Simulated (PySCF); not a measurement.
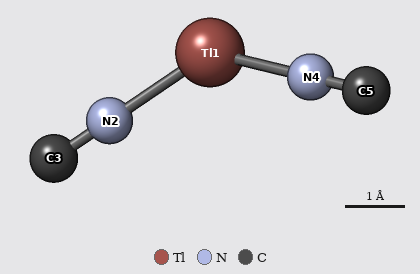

Figure 1. The structure as given in the input (ball-and-stick view, seen at a tilt; atoms are numbered from 1 in the order of the input). Sticks mark near contacts.

# C2N2Tl: a changed input and its effect

System: C2N2Tl, charge +1.
Method of the first run: RKS PBE0, Tl def2-SVP with ECP60, N def2-SVP, C def2-SVP; non-relativistic Hamiltonian with a scalar-relativistic core potential; density fitting (PySCF 2.14.0).

Text and figures count atoms from 1; the logs count them from 0 in places.

## Input file, the first run
```python
mol = gto.M(atom='''
Tl     0.00000     0.00000     0.00000
N      1.94390     0.00000     0.87000
C      3.02100     0.00000     1.35200
N     -1.94390     0.00000     0.87000
C     -3.02100     0.00000     1.35200''',
    basis={'Tl': 'def2-SVP', 'N': 'def2-SVP', 'C': 'def2-SVP'},
    ecp={'Tl': 'def2-SVP'},
    charge=1, spin=0)
mf = dft.RKS(mol, xc='PBE0')
mf.grids.atom_grid = (50, 194)  # f atoms: at least (60, 302), unpruned
mf = mf.density_fit()  # Tl def2-universal-JKFIT, N def2-universal-JKFIT, C def2-universal-JKFIT
mf.conv_tol = 1e-08; mf.max_cycle = 55
mf.kernel(dm0)
```

The script is an equivalent of the set-up of the self-consistent field. The run itself was carried out by a driver, which started from the orbitals of the step before it where there was one and computed the further properties.

Command:
```bash
OMP_NUM_THREADS=2 python <driver script>
```

Hardware: 2 threads of Intel Xeon @ 2.50GHz (Skylake/Cascade Lake), 64 GiB of memory available, shared host.

## Output (the first run)
```
init E= -357.815984952953
  HOMO = -0.475051716018497  LUMO = -0.438070632241184  gap/eV = 1.00631
cycle= 1 E= -357.235097674678  delta_E= 0.581  |g|= 0.729  |ddm|= 2.87
  HOMO = -0.540410544380399  LUMO = -0.360037864925379  gap/eV = 4.90819
cycle= 2 E= -356.244624591321  delta_E= 0.99  |g|= 2.17  |ddm|= 2.32
  HOMO = -0.509658617335003  LUMO = -0.426688486131555  gap/eV = 2.25773
cycle= 3 E= -357.367396353258  delta_E= -1.12  |g|= 0.089  |ddm|= 1.62
  HOMO = -0.518730670135589  LUMO = -0.428251323527309  gap/eV = 2.46207
cycle= 4 E= -357.367573118713  delta_E= -0.000177  |g|= 0.0731  |ddm|= 0.207
  HOMO = -0.512648417783877  LUMO = -0.428762779714699  gap/eV = 2.28264
cycle= 5 E= -357.369422492768  delta_E= -0.00185  |g|= 0.00514  |ddm|= 0.14
  HOMO = -0.513043897763918  LUMO = -0.427578329814297  gap/eV = 2.32564
cycle= 6 E= -357.369441232244  delta_E= -1.87e-05  |g|= 0.00556  |ddm|= 0.0346
  HOMO = -0.512924237335461  LUMO = -0.427831521233943  gap/eV = 2.31549
cycle= 7 E= -357.369451362911  delta_E= -1.01e-05  |g|= 0.00134  |ddm|= 0.00627
  HOMO = -0.512874376327492  LUMO = -0.427904310624037  gap/eV = 2.31215
cycle= 8 E= -357.369452041705  delta_E= -6.79e-07  |g|= 9.98e-05  |ddm|= 0.00218
  HOMO = -0.512877356814686  LUMO = -0.42790419210535  gap/eV = 2.31224
cycle= 9 E= -357.369452046097  delta_E= -4.39e-09  |g|= 3.75e-05  |ddm|= 0.000212
  HOMO = -0.512886749150082  LUMO = -0.427901411921173  gap/eV = 2.31257
Extra cycle  E= -357.369452042776  delta_E= 3.32e-09  |g|= 0.000114  |ddm|= 0.000225
converged SCF energy = -357.369452042776
```

For the second run the input was changed thus:
```diff
-N      1.94390     0.00000     0.87000
-C      3.02100     0.00000     1.35200
-N     -1.94390     0.00000     0.87000
-C     -3.02100     0.00000     1.35200''',
+N      1.97791     0.00000     0.00000
+C      3.17228     0.00000     0.00000
+N     -1.97791     0.00000     0.00000
+C     -3.17228     0.00000     0.00000''',
```

What does this change do to the results?

With the same method and basis, the second run lies 16.0 kcal/mol lower. The HOMO goes from −13.96 to −14.08 eV. The LUMO goes from −11.64 to −9.54 eV. The number of SCF iterations is the same.

## Output (the second run)
```
init E= -357.906053786787
  HOMO = -0.482140086612876  LUMO = -0.370191693900697  gap/eV = 3.04627
cycle= 1 E= -357.318986104852  delta_E= 0.587  |g|= 0.584  |ddm|=    3
  HOMO = -0.537464600350433  LUMO = -0.298429117420359  gap/eV = 6.50449
cycle= 2 E= -357.019323743254  delta_E=  0.3  |g|= 1.29  |ddm|= 1.33
  HOMO = -0.506876446374855  LUMO = -0.362714199510741  gap/eV = 3.92285
cycle= 3 E= -357.388496745983  delta_E= -0.369  |g|= 0.142  |ddm|= 0.983
  HOMO = -0.522011835006724  LUMO = -0.351214187803766  gap/eV = 4.64764
cycle= 4 E= -357.394428796042  delta_E= -0.00593  |g|= 0.0412  |ddm|= 0.324
  HOMO = -0.516457624145065  LUMO = -0.349594123054953  gap/eV = 4.54059
cycle= 5 E= -357.394971007426  delta_E= -0.000542  |g|= 0.00511  |ddm|= 0.0544
  HOMO = -0.51737098928057  LUMO = -0.350564060578355  gap/eV = 4.53905
cycle= 6 E= -357.394978928515  delta_E= -7.92e-06  |g|= 0.00109  |ddm|= 0.00805
  HOMO = -0.51734086324805  LUMO = -0.350595496027966  gap/eV = 4.53737
cycle= 7 E= -357.394979562426  delta_E= -6.34e-07  |g|= 0.000176  |ddm|= 0.00291
  HOMO = -0.517351455950109  LUMO = -0.350590152648376  gap/eV = 4.53781
cycle= 8 E= -357.394979574577  delta_E= -1.22e-08  |g|= 1.79e-05  |ddm|= 0.000487
  HOMO = -0.517353845789151  LUMO = -0.350589862075827  gap/eV = 4.53788
cycle= 9 E= -357.39497957467  delta_E= -9.3e-11  |g|= 3.81e-06  |ddm|= 3.85e-05
  HOMO = -0.517352777164803  LUMO = -0.35059062427432  gap/eV = 4.53783
Extra cycle  E= -357.394979574656  delta_E= 1.39e-11  |g|= 7.91e-06  |ddm|= 1.51e-05
converged SCF energy = -357.394979574656
```

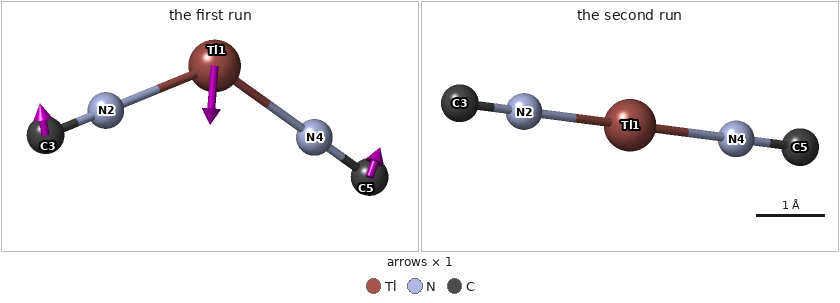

Figure 2. The two input geometries at one scale (ball-and-stick view, seen at a tilt). The pink arrows on the first give the shifts of the atoms after the best rigid fit, at true length. The atom that moves furthest after the best rigid fit is Tl1 (0.89 Å). Largest moves by element: Tl 0.89 Å, C 0.49 Å, N 0.04 Å. Among the contacts that change: Tl1–N2 2.130 → 1.978 Å, N2–C3 1.180 → 1.194 Å.

## The two runs side by side

```csv
quantity,the first run,the second run
outcome,converged,converged
total energy (hartree),−357.369452,−357.394980
HOMO (eV),−13.96,−14.08
LUMO (eV),−11.64,−9.54
SCF iterations,9,9
basis functions,82,82
wall time (shared host),2.8 s,1.7 s
```
